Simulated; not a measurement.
TaNH4OBrCl3: several calculations on one system

**1. Relaxation**

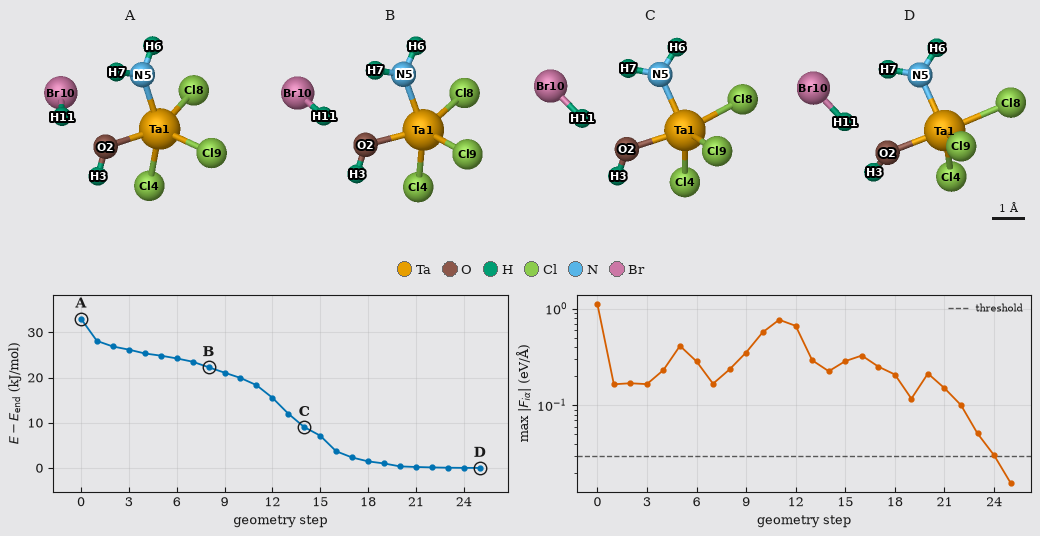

Frames of a relaxation of TaNH4OBrCl3, marked on the history of the run. Style: ball-and-stick. Shown at a tilt.

The run was meant to prepare an end point of a later path (reaction) calculation, from a guessed geometry; whether the relaxed structure still is that end point isn't judged here.

These are results of RKS PBE/def2-SVP, not measurements. (no spin polarisation; force threshold 0.03 eV/Å; at most 50 steps)

Describe the path.

Answer. After 25 geometry steps the energy has fallen by 33.0 kJ/mol. The largest force component goes from 1.1 to 0.016 eV/Å. The largest move after the best rigid fit is that of Br10, 2.84 Å. By element the largest moves are Br 2.84 Å, Cl 1.67 Å, H 1.62 Å, N 1.05 Å, O 0.75 Å, Ta 0.17 Å. Among the contacts that change: Br10–H11 1.510 → 1.473 Å, Ta1–O2 1.994 → 1.960 Å, Ta1–N5 1.985 → 1.952 Å, Ta1–Cl4 2.380 → 2.359 Å. Among the angles between lasting bonds that change: Cl4–Ta1–N5 151.9° → 121.2°, O2–Ta1–Cl8 148.0° → 171.3°, Cl4–Ta1–Cl9 103.2° → 125.6°. From step 0 to 8: Br10 moves most (0.90 Å), energy −10.8 kJ/mol. From step 8 to 14: Br10 moves most (1.13 Å), energy −13.2 kJ/mol. From step 14 to 25: Br10 moves most (0.99 Å), energy −9.04 kJ/mol.

Limits of the set-up: the start holds two separate molecules, 2.2 Å apart at their closest, whose relative position is a soft coordinate and is computed without a dispersion correction.

**2. Relaxation**

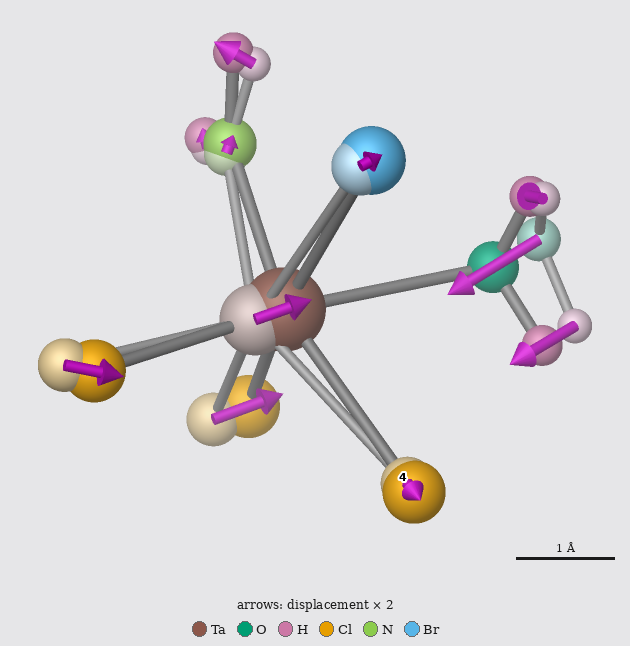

A relaxation of TaNH4OBrCl3. The starting structure is drawn faded, the final one solid; purple arrows show the displacements, 2 times their true length. The two geometries are superimposed by the best rigid fit.

Style: ball-and-stick. Shown at a tilt.

The run was meant to prepare an end point of a later path (reaction) calculation, from a guessed geometry; whether the relaxed structure still is that end point isn't judged here.

Theory: RKS PBE/def2-SVP. Settings: no spin polarisation; force threshold 0.03 eV/Å; at most 50 steps.

What happened in the run?

Answer. The largest move after the best rigid fit is that of the O atom, 0.56 Å. Largest moves by element: O 0.56 Å, H 0.46 Å, Cl 0.40 Å, Ta 0.32 Å, Br 0.13 Å, N 0.10 Å. Near-neighbour distances that change, for instance: O–Ta 3.206 → 2.360 Å, H–Ta 3.398 → 2.741 Å, H–Ta 3.200 → 2.797 Å, Br–Ta 2.625 → 2.548 Å. New bonds form, among them: O–Ta (3.21 → 2.36 Å). Among the angles between lasting bonds that change: Cl–Ta–N 146.1° → 161.7°, Cl–Ta–Cl 107.5° → 96.2°, N–Ta–Cl 106.3° → 102.1°. The energy falls by 10.6 kcal/mol in 10 accepted moves (11 points after the start). The largest force component goes from 0.83 to 0.024 eV/Å. The line search rejected the trial step at point 7 of the run, counted from 0. Cost: 23 s on 4 threads of Intel(R) Xeon(R) 6975P-C (Granite Rapids), with other jobs on the host, peak memory 0.31 GiB.

Limits of the set-up: the start holds two separate molecules, 2.8 Å apart at their closest, whose relative position is a soft coordinate and is computed without a dispersion correction.

**3. Path**

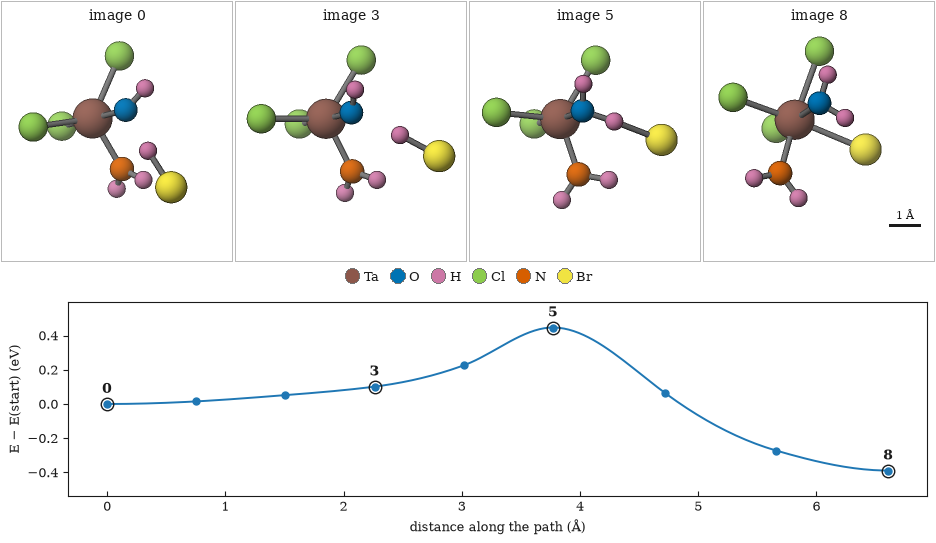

NEB run on TaNH$_{4}$OBrCl$_{3}$. Images are numbered from 0 (start) to 8 (end). A ball-and-stick model, seen from a free direction.

Theory: RKS PBE/def2-SVP. Settings: 7 movable images; climbing image; force threshold 0.05 eV/Å; iteration limit 60; starting path through a guess of the saddle point.

What happens along the path, and what is the barrier?

Breaking: Br–H (1.47 → 2.74 Å). Forming: H–O (1.78 → 0.98 Å), Br–Ta (4.48 → 2.55 Å). Forward barrier 0.45 eV, backward barrier 0.84 eV, with image 5 at the top; the reaction energy is −0.39 eV. The band converged in 34 iterations. The largest component of the band force went from 72 to 0.039 eV/Å. The climbing image converged on the top of the path. Its vibrational analysis gives one imaginary mode (100i cm⁻¹), as a transition state must have.
